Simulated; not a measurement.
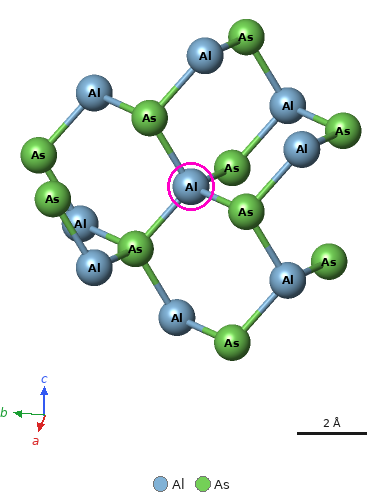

Perfect AlAs. The picture is a ball-and-stick view of the atoms within 5.4 Å of one point, in a slice 5.0 Å thick across the line of sight, seen from a free direction.

These are results of an electronic-structure code, DFT, PBEsol, PAW, plane waves, not measurements. Settings: plane-wave cutoff 420 eV; k-point mesh 1 × 1 × 1; mesh shifted by (0.25, 0.25, 0.25); collinear spin. Fermi-Dirac smearing of 0.01 eV. The axes drawn are those of the host's conventional cell.

An aluminium atom is replaced by vanadium at the ringed place, in charge state 0. The supercell has 64 sites, and the atoms are relaxed at the host's cell.

> How do the neighbours respond?

In the host the Al atom has 4 As at 2.46 Å; the V atom ends with 4 As at 2.44 to 2.45 Å. Of the host's atoms, an arsenic atom moves furthest from its site, by 0.04 Å. The cell's net moment is 2.00 μB.

The relaxed defect, seen from the same direction:

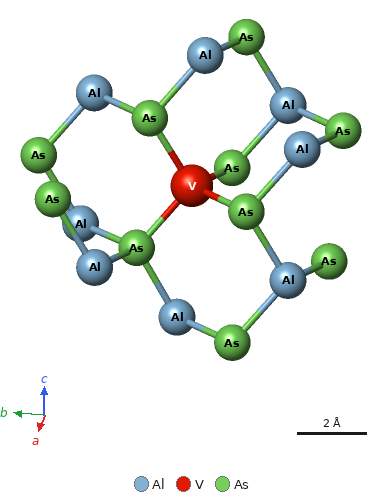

Cost: the PBEsol relaxation behind this (64 atoms in its input) needed 11 s on one NVIDIA GB300 GPU, with 8 threads of Arm Neoverse V2. The machine was shared, so the time is rough. The program was a development build.
